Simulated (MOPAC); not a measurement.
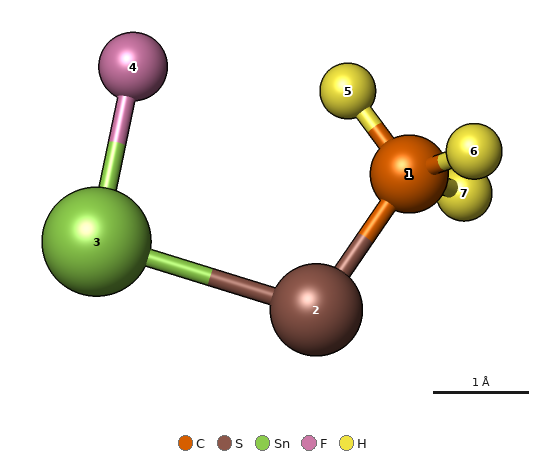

Fig. 1: The starting structure (ball-and-stick view, seen at a tilt; atoms are numbered from 1 in the order of the input). Sticks mark near contacts.

# Geometry relaxation, with input and output: CH3FSSn (part 1 of 3)

System: CH3FSSn.
Method: PM7, closed shell, dispersion built in (MOPAC 23.2.5).

The atoms were displaced at random from an optimised geometry.

### Log
```
MOPAC v23.2.5
PM7 CALCULATION RESULTS

 *  PM7        - The PM7 Hamiltonian to be used
 *
 *
 *
 *                 CHARGE ON SYSTEM = 0
 *
 *
 *
 *  PRECISE    - TIGHTER CRITERIA TO BE USED
 *  THREADS=1  - MULTI-THREADING NOT USED
 *  CYCLES=    - DO A MAXIMUM OF 300 STEPS
 *  GNORM      - EXIT WHEN GRADIENT NORM DROPS BELOW 0.020
 *  AUX        - OUTPUT AUXILIARY INFORMATION
 *  DISP       - PRINT DISPERSION AND HYDROGEN BOND ENERGIES
 *  MULLIK     - THE MULLIKEN ANALYSIS TO BE PERFORMED
PM7 CHARGE=0 GNORM=0.02 DISP PRECISE MULLIK CYCLES=300 AUX(PRECISION=9) THREADS=1
 CH3FSSn, PM7

   ATOM   CHEMICAL          X               Y               Z
  NUMBER   SYMBOL      (ANGSTROMS)     (ANGSTROMS)     (ANGSTROMS)

     1       C         -0.83791900  *  -0.07173100  *   0.40496600  *
     2       S         -0.17983100  *  -1.22855100  *  -0.78261000  *
     3      Sn          2.03270700  *  -0.41737600  *  -1.35282000  *
     4       F          1.96259700  *   1.15857300  *  -0.22226700  *
     5       H         -0.11710200  *   0.74224200  *   0.60168700  *
     6       H         -1.77010900  *   0.36295700  *   0.01775700  *
     7       H         -1.03801900  *  -0.58133100  *   1.34718200  *

          CARTESIAN COORDINATES

    NO.       ATOM           X           Y           Z

     1         C         -0.8379     -0.0717      0.4050
     2         S         -0.1798     -1.2286     -0.7826
     3        Sn          2.0327     -0.4174     -1.3528
     4         F          1.9626      1.1586     -0.2223
     5         H         -0.1171      0.7422      0.6017
     6         H         -1.7701      0.3630      0.0178
     7         H         -1.0380     -0.5813      1.3472

           Empirical Formula: C H3 S Sn F  =     7 atoms

      MOLECULAR POINT GROUP   :   Cs

      RHF CALCULATION, NO. OF DOUBLY OCCUPIED LEVELS = 12

          Geometry optimization using EF

          DIAGONAL MATRIX USED AS START HESSIAN
```

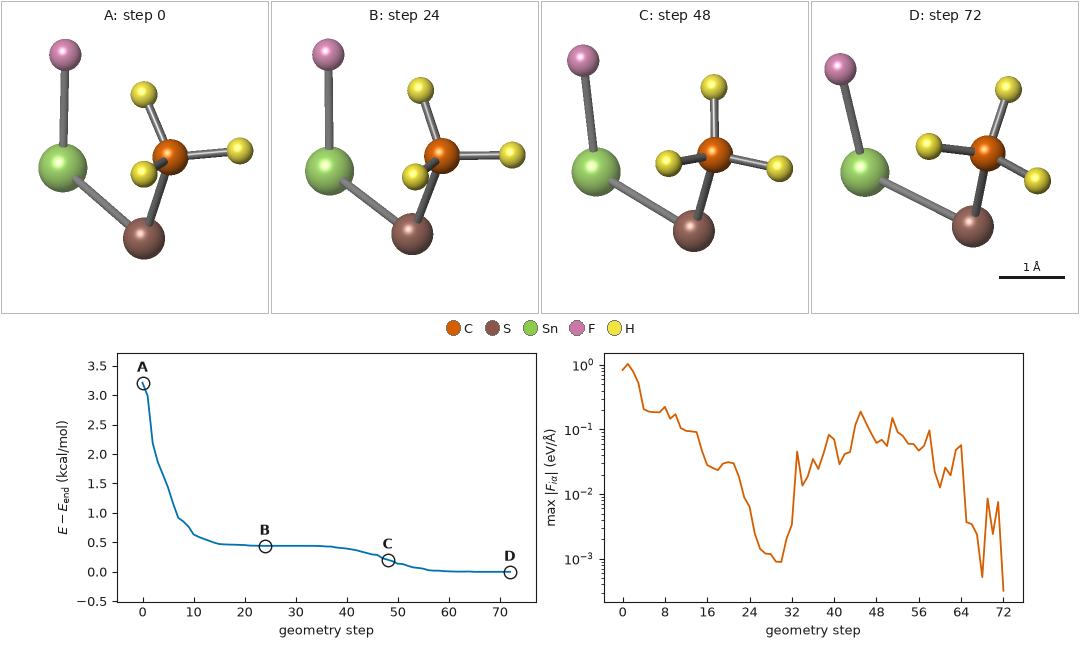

Fig. 2: Frames of the relaxation (ball-and-stick view, seen at a tilt) above the curves, on which the letters mark them (steps are counted from 0).

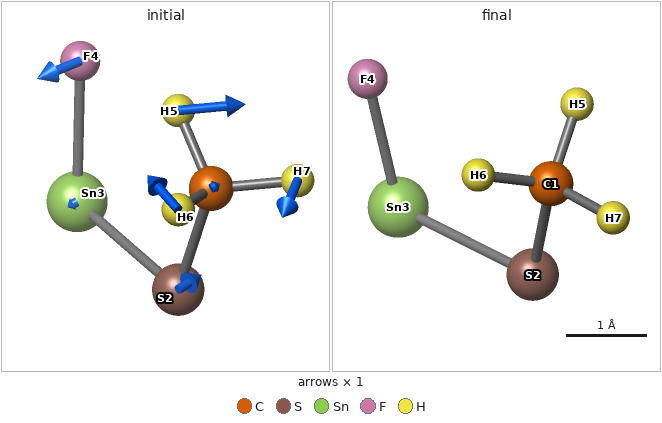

Fig. 3: Before (left) and after (right) the relaxation, at one scale (ball-and-stick view, seen at a tilt). The blue arrows give the displacements, at true length. The largest move after the best rigid fit is that of H5, 0.85 Å. By element the largest moves are H 0.85 Å, F 0.63 Å, S 0.44 Å, Sn 0.14 Å, C 0.13 Å. Distances before and after: C1–S2 1.784 → 1.833 Å, S2–Sn3 2.425 → 2.398 Å, Sn3–F4 1.941 → 1.951 Å, C1–H5 1.105 → 1.095 Å. Among the angles that change: C1–S2–Sn3 106.0° → 110.3°, S2–C1–H6 109.6° → 112.4°, S2–C1–H7 109.9° → 107.4°. The energy falls by 3.21 kcal/mol in 72 geometry steps. Largest force component: 0.83 eV/Å at the start, 0.00032 eV/Å at the end. (Atoms are counted from 1 in the order of the input.)

```
 CYCLE:     1 TIME:   0.008 TIME LEFT:  2.00D  GRAD.:    41.075 HEAT: -51.09194
 CYCLE:     2 TIME:   0.008 TIME LEFT:  2.00D  GRAD.:    40.977 HEAT: -51.31513
 CYCLE:     3 TIME:   0.000 TIME LEFT:  2.00D  GRAD.:    29.812 HEAT: -52.11688
 CYCLE:     4 TIME:   0.008 TIME LEFT:  2.00D  GRAD.:    20.725 HEAT: -52.43936
 CYCLE:     5 TIME:   0.000 TIME LEFT:  2.00D  GRAD.:    11.536 HEAT: -52.65193
 CYCLE:     6 TIME:   0.000 TIME LEFT:  2.00D  GRAD.:    10.731 HEAT: -52.86974
 CYCLE:     7 TIME:   0.000 TIME LEFT:  2.00D  GRAD.:    10.551 HEAT: -53.14275
 CYCLE:     8 TIME:   0.008 TIME LEFT:  2.00D  GRAD.:     9.011 HEAT: -53.38450
 CYCLE:     9 TIME:   0.000 TIME LEFT:  2.00D  GRAD.:     7.319 HEAT: -53.44722
 CYCLE:    10 TIME:   0.000 TIME LEFT:  2.00D  GRAD.:     7.260 HEAT: -53.53288
 CYCLE:    11 TIME:   0.008 TIME LEFT:  2.00D  GRAD.:     6.683 HEAT: -53.66683
 CYCLE:    12 TIME:   0.000 TIME LEFT:  2.00D  GRAD.:     4.700 HEAT: -53.70917
 CYCLE:    13 TIME:   0.000 TIME LEFT:  2.00D  GRAD.:     4.012 HEAT: -53.74251
 CYCLE:    14 TIME:   0.000 TIME LEFT:  2.00D  GRAD.:     4.780 HEAT: -53.77335
 CYCLE:    15 TIME:   0.008 TIME LEFT:  2.00D  GRAD.:     4.559 HEAT: -53.80548
 CYCLE:    16 TIME:   0.000 TIME LEFT:  2.00D  GRAD.:     2.238 HEAT: -53.82992
 CYCLE:    17 TIME:   0.000 TIME LEFT:  2.00D  GRAD.:     1.244 HEAT: -53.83622
 CYCLE:    18 TIME:   0.000 TIME LEFT:  2.00D  GRAD.:     0.866 HEAT: -53.84010
 CYCLE:    19 TIME:   0.008 TIME LEFT:  2.00D  GRAD.:     0.875 HEAT: -53.84134
 CYCLE:    20 TIME:   0.000 TIME LEFT:  2.00D  GRAD.:     1.442 HEAT: -53.84494
 CYCLE:    21 TIME:   0.000 TIME LEFT:  2.00D  GRAD.:     1.493 HEAT: -53.84779
 CYCLE:    22 TIME:   0.008 TIME LEFT:  2.00D  GRAD.:     1.605 HEAT: -53.85649
 CYCLE:    23 TIME:   0.000 TIME LEFT:  2.00D  GRAD.:     0.775 HEAT: -53.85886
 CYCLE:    24 TIME:   0.000 TIME LEFT:  2.00D  GRAD.:     0.520 HEAT: -53.86039
 CYCLE:    25 TIME:   0.008 TIME LEFT:  2.00D  GRAD.:     0.330 HEAT: -53.86077
 CYCLE:    26 TIME:   0.000 TIME LEFT:  2.00D  GRAD.:     0.123 HEAT: -53.86089
 CYCLE:    27 TIME:   0.000 TIME LEFT:  2.00D  GRAD.:     0.048 HEAT: -53.86091
 CYCLE:    28 TIME:   0.008 TIME LEFT:  2.00D  GRAD.:     0.039 HEAT: -53.86092
 CYCLE:    29 TIME:   0.000 TIME LEFT:  2.00D  GRAD.:     0.052 HEAT: -53.86092
 CYCLE:    30 TIME:   0.000 TIME LEFT:  2.00D  GRAD.:     0.040 HEAT: -53.86092
 CYCLE:    31 TIME:   0.000 TIME LEFT:  2.00D  GRAD.:     0.044 HEAT: -53.86094
 CYCLE:    32 TIME:   0.008 TIME LEFT:  2.00D  GRAD.:     0.148 HEAT: -53.86099
 CYCLE:    33 TIME:   0.000 TIME LEFT:  2.00D  GRAD.:     0.242 HEAT: -53.86107
 CYCLE:    34 TIME:   0.008 TIME LEFT:  2.00D  GRAD.:     2.013 HEAT: -53.86078
 CYCLE:    35 TIME:   0.000 TIME LEFT:  2.00D  GRAD.:     0.926 HEAT: -53.86237
 CYCLE:    36 TIME:   0.000 TIME LEFT:  2.00D  GRAD.:     1.183 HEAT: -53.86482
 CYCLE:    37 TIME:   0.008 TIME LEFT:  2.00D  GRAD.:     1.587 HEAT: -53.87189
 CYCLE:    38 TIME:   0.008 TIME LEFT:  2.00D  GRAD.:     1.380 HEAT: -53.87327
 CYCLE:    39 TIME:   0.008 TIME LEFT:  2.00D  GRAD.:     1.977 HEAT: -53.89048
 CYCLE:    40 TIME:   0.000 TIME LEFT:  2.00D  GRAD.:     4.606 HEAT: -53.89812
 CYCLE:    41 TIME:   0.008 TIME LEFT:  2.00D  GRAD.:     3.325 HEAT: -53.90778
 CYCLE:    42 TIME:   0.000 TIME LEFT:  2.00D  GRAD.:     1.668 HEAT: -53.92176
 CYCLE:    43 TIME:   0.000 TIME LEFT:  2.00D  GRAD.:     1.737 HEAT: -53.93772
 CYCLE:    44 TIME:   0.008 TIME LEFT:  2.00D  GRAD.:     1.726 HEAT: -53.96186
 CYCLE:    45 TIME:   0.000 TIME LEFT:  2.00D  GRAD.:     6.038 HEAT: -53.98415
 CYCLE:    46 TIME:   0.000 TIME LEFT:  2.00D  GRAD.:     8.503 HEAT: -54.00705
 CYCLE:    47 TIME:   0.008 TIME LEFT:  2.00D  GRAD.:     6.210 HEAT: -54.01455
 CYCLE:    48 TIME:   0.000 TIME LEFT:  2.00D  GRAD.:     4.012 HEAT: -54.07060
 CYCLE:    49 TIME:   0.008 TIME LEFT:  2.00D  GRAD.:     3.222 HEAT: -54.09576
 CYCLE:    50 TIME:   0.000 TIME LEFT:  2.00D  GRAD.:     3.484 HEAT: -54.12259
 CYCLE:    51 TIME:   0.000 TIME LEFT:  2.00D  GRAD.:     2.921 HEAT: -54.16406
 CYCLE:    52 TIME:   0.008 TIME LEFT:  2.00D  GRAD.:     7.810 HEAT: -54.17078
 CYCLE:    53 TIME:   0.000 TIME LEFT:  2.00D  GRAD.:     4.083 HEAT: -54.20108
 CYCLE:    54 TIME:   0.000 TIME LEFT:  2.00D  GRAD.:     2.772 HEAT: -54.22632
 CYCLE:    55 TIME:   0.008 TIME LEFT:  2.00D  GRAD.:     3.446 HEAT: -54.23658
 CYCLE:    56 TIME:   0.000 TIME LEFT:  2.00D  GRAD.:     2.722 HEAT: -54.24835
 CYCLE:    57 TIME:   0.000 TIME LEFT:  2.00D  GRAD.:     2.056 HEAT: -54.27469
 CYCLE:    58 TIME:   0.008 TIME LEFT:  2.00D  GRAD.:     2.481 HEAT: -54.28244
 CYCLE:    59 TIME:   0.000 TIME LEFT:  2.00D  GRAD.:     4.247 HEAT: -54.28245
 CYCLE:    60 TIME:   0.000 TIME LEFT:  2.00D  GRAD.:     1.136 HEAT: -54.29076
 CYCLE:    61 TIME:   0.008 TIME LEFT:  2.00D  GRAD.:     0.465 HEAT: -54.29475
 CYCLE:    62 TIME:   0.000 TIME LEFT:  2.00D  GRAD.:     1.214 HEAT: -54.29703
 CYCLE:    63 TIME:   0.000 TIME LEFT:  2.00D  GRAD.:     0.950 HEAT: -54.29889
 CYCLE:    64 TIME:   0.008 TIME LEFT:  2.00D  GRAD.:     2.297 HEAT: -54.29823
 CYCLE:    65 TIME:   0.008 TIME LEFT:  2.00D  GRAD.:     2.742 HEAT: -54.29706
 CYCLE:    66 TIME:   0.000 TIME LEFT:  2.00D  GRAD.:     0.186 HEAT: -54.30225
 CYCLE:    67 TIME:   0.008 TIME LEFT:  2.00D  GRAD.:     0.169 HEAT: -54.30234
 CYCLE:    68 TIME:   0.000 TIME LEFT:  2.00D  GRAD.:     0.102 HEAT: -54.30237
 CYCLE:    69 TIME:   0.000 TIME LEFT:  2.00D  GRAD.:     0.033 HEAT: -54.30238
 CYCLE:    70 TIME:   0.008 TIME LEFT:  2.00D  GRAD.:     0.415 HEAT: -54.30227
 CYCLE:    71 TIME:   0.000 TIME LEFT:  2.00D  GRAD.:     0.114 HEAT: -54.30240
 CYCLE:    72 TIME:   0.000 TIME LEFT:  2.00D  GRAD.:     0.360 HEAT: -54.30220
 CYCLE:    73 TIME:   0.000 TIME LEFT:  2.00D  GRAD.:     0.016 HEAT: -54.30240

     GRADIENT =  0.01642 IS LESS THAN CUTOFF =  0.02000

 -------------------------------------------------------------------------------
 PM7 CHARGE=0 GNORM=0.02 DISP PRECISE MULLIK CYCLES=300 AUX(PRECISION=9) THREADS=1
 CH3FSSn, PM7

     GEOMETRY OPTIMISED USING EIGENVECTOR FOLLOWING (EF).
     SCF FIELD WAS ACHIEVED

                              PM7 CALCULATION

          FINAL HEAT OF FORMATION =        -54.30240 KCAL/MOL =    -227.20123 KJ/MOL

          TOTAL ENERGY            =     -20665.20203 KCAL/MOL = ELECTRONIC ENERGY + CORE-CORE REPULSION
          ENERGY OF ATOMS         =      20611.02265 KCAL/MOL
                              SUM =        -54.17938 KCAL/MOL
          DISPERSION ENERGY       =         -0.12302 KCAL/MOL
                              SUM =        -54.30240 KCAL/MOL = FINAL HEAT OF FORMATION

          TOTAL ENERGY            =       -896.12797 EV
          ELECTRONIC ENERGY       =      -2041.68402 EV
          CORE-CORE REPULSION     =       1145.55605 EV
          COSMO AREA              =        131.78 SQUARE ANGSTROMS
          COSMO VOLUME            =        127.67 CUBIC ANGSTROMS

          GRADIENT NORM           =          0.01642          =       0.00621 PER ATOM
          IONIZATION POTENTIAL    =          9.146591 EV
          HOMO LUMO ENERGIES (EV) =         -9.147 -0.552
          NO. OF FILLED LEVELS    =         12
          MOLECULAR WEIGHT        =        184.7831         POINT GROUP:  Cs

          MOLECULAR DIMENSIONS (Angstroms)

            Atom       Atom       Distance
            H     7   Sn     3     4.45338
            F     4    S     2     2.76992
            H     5    H     6     1.77580

          SCF CALCULATIONS        =         89

          WALL-CLOCK TIME         =      0.219 SECONDS
          COMPUTATION TIME        =      0.215 SECONDS

   ATOM   CHEMICAL          X               Y               Z
  NUMBER   SYMBOL      (ANGSTROMS)     (ANGSTROMS)     (ANGSTROMS)

     1       C         -0.88898442  *  -0.08348459  *   0.47422690  *
     2       S         -0.08000679  *  -1.27465438  *  -0.66038696  *
     3      Sn          2.03847313  *  -0.42001292  *  -1.38999813  *
     4       F          1.93157603  *   1.24940886  *  -0.38552197  *
     5       H         -0.29712825  *   0.10215405  *   1.37669682  *
     6       H         -1.09422504  *   0.87835600  *  -0.00737653  *
     7       H         -1.84848728  *  -0.52180612  *   0.78111740  *

                             CARTESIAN COORDINATES

   1    C       -0.888984419    -0.083484586     0.474226897
   2    S       -0.080006786    -1.274654385    -0.660386960
   3   Sn        2.038473134    -0.420012921    -1.389998127
   4    F        1.931576026     1.249408862    -0.385521973
   5    H       -0.297128251     0.102154050     1.376696820
   6    H       -1.094225043     0.878355997    -0.007376529
   7    H       -1.848487278    -0.521806121     0.781117403

           Empirical Formula: C H3 S Sn F  =     7 atoms

      MOLECULAR POINT GROUP   :   Cs

                  EIGENVALUES
 -37.14207 -27.52744 -22.18883 -14.88814 -14.53590 -14.36199 -14.15558 -14.09145
 -12.92533 -10.74961  -9.95807  -9.14659  -0.55170  -0.04182   0.07395   0.27265
   0.35510   0.59210   0.92458   1.58004   2.32342   5.29543   5.30114   6.31262

              NET ATOMIC CHARGES AND DIPOLE CONTRIBUTIONS

  ATOM NO.   TYPE          CHARGE      No. of ELECS.   s-Pop       p-Pop       d-Pop
    1          C          -0.447725        4.4477     1.07230     3.37542
    2          S          -0.359176        6.3592     1.89629     4.35849     0.10440
    3         Sn           0.903178        3.0968     1.74589     1.35093
    4          F          -0.601145        7.6011     1.96559     5.63556
    5          H           0.165472        0.8345     0.83453
    6          H           0.165426        0.8346     0.83457
    7          H           0.173970        0.8260     0.82603
 DIPOLE           X         Y         Z       TOTAL
 POINT-CHG.     2.666    -2.708    -3.056     4.876
 HYBRID        -2.507     2.989     3.123     4.998
 SUM            0.158     0.281     0.067     0.330

          ATOMIC ORBITAL ELECTRON POPULATIONS

     Atom    s        px        py        pz      x^2-y^2     xz        z^2       yz        xy
    1  C   1.07230   1.15122   1.11149   1.11271
    2  S   1.89629   1.41431   1.39649   1.54769   0.01969   0.02373   0.01215   0.02888   0.01996
    3 Sn   1.74589   0.60250   0.38153   0.36690
    4  F   1.96559   1.98100   1.75833   1.89623
    5  H   0.83453
    6  H   0.83457
    7  H   0.82603

           MULLIKEN POPULATION ANALYSIS

        MULLIKEN POPULATIONS AND CHARGES

      NO.  ATOM   POPULATION      CHARGE
        1    C     4.579738     -0.579738
        2    S     6.471866     -0.471866
        3   Sn     2.988615      1.011385
        4    F     7.615773     -0.615773
        5    H     0.784246      0.215754
        6    H     0.784302      0.215698
        7    H     0.775460      0.224540

 *                    *
 * JOB ENDED NORMALLY *
 *                    *

 TOTAL JOB TIME:             0.22 SECONDS

 == MOPAC DONE ==
```

### Trajectory as extended XYZ (Å, eV, eV/Å), 64 of the 73 frames kept, from step=0 to step=72
```
7
Properties=species:S:1:pos:R:3:forces:R:3 step=0 energy=-2.21556
C    -0.8379   -0.0717    0.4050   -0.0348   0.6718   0.3196
S    -0.1798   -1.2286   -0.7826    0.7782  -0.5904  -0.8333
Sn    2.0327   -0.4174   -1.3528   -0.1558  -0.4727  -0.2606
F     1.9626    1.1586   -0.2223    0.1649   0.2350   0.0799
H    -0.1171    0.7422    0.6017   -0.5890   0.1106   0.3391
H    -1.7701    0.3630    0.0178   -0.0174   0.0538   0.1383
H    -1.0380   -0.5813    1.3472   -0.1462  -0.0081   0.2171
7
Properties=species:S:1:pos:R:3:forces:R:3 step=1 energy=-2.22524
C    -0.8402   -0.0338    0.4490    0.0022  -1.0364  -0.7978
S    -0.1616   -1.2540   -0.8362   -0.2588   0.6336   0.7083
Sn    2.0259   -0.4274   -1.3436    0.2644   0.0083  -0.1566
F     1.9623    1.1832   -0.2297    0.1091  -0.1434  -0.1452
H    -0.1315    0.7503    0.6390   -0.1067   0.4393   0.3032
H    -1.7711    0.3659    0.0337    0.0277   0.0706   0.1450
H    -1.0416   -0.5781    1.3767   -0.0379   0.0281  -0.0569
7
Properties=species:S:1:pos:R:3:forces:R:3 step=2 energy=-2.26000
C    -0.8411   -0.0531    0.4104    0.3483  -0.2302   0.7886
S    -0.1620   -1.2421   -0.8152   -0.0163   0.2052   0.1609
Sn    2.0262   -0.4282   -1.3490    0.2041   0.1170  -0.0516
F     1.9641    1.1817   -0.2242    0.1191  -0.2358  -0.2161
H    -0.1363    0.7626    0.6702   -0.5009  -0.1168  -0.0371
H    -1.7710    0.3686    0.0484   -0.1737   0.1105  -0.1063
H    -1.0432   -0.5779    1.3796    0.0194   0.1500  -0.5384
7
Properties=species:S:1:pos:R:3:forces:R:3 step=3 energy=-2.27399
C    -0.8394   -0.0664    0.4213    0.1239   0.5212  -0.0800
S    -0.1655   -1.2332   -0.8124    0.1167   0.0393  -0.0034
Sn    2.0291   -0.4266   -1.3468    0.1651  -0.1448  -0.2092
F     1.9632    1.1749   -0.2342    0.1111   0.0218  -0.0358
H    -0.1455    0.7631    0.6699   -0.4503  -0.1317   0.0182
H    -1.7743    0.3718    0.0412    0.0753  -0.0410   0.0392
H    -1.0445   -0.5739    1.3535   -0.1419  -0.2649   0.2710
7
Properties=species:S:1:pos:R:3:forces:R:3 step=5 energy=-2.29265
C    -0.8445   -0.0565    0.4272   -0.0766  -0.1887   0.0955
S    -0.1615   -1.2278   -0.8121    0.0731   0.1500   0.0964
Sn    2.0341   -0.4312   -1.3512    0.1310   0.0358  -0.0716
F     1.9596    1.1771   -0.2350    0.1163  -0.1290  -0.1378
H    -0.1779    0.7637    0.6918   -0.0929   0.1622   0.0666
H    -1.7755    0.3677    0.0416   -0.0726   0.0201  -0.0007
H    -1.0549   -0.5949    1.3603   -0.0783  -0.0504  -0.0484
```
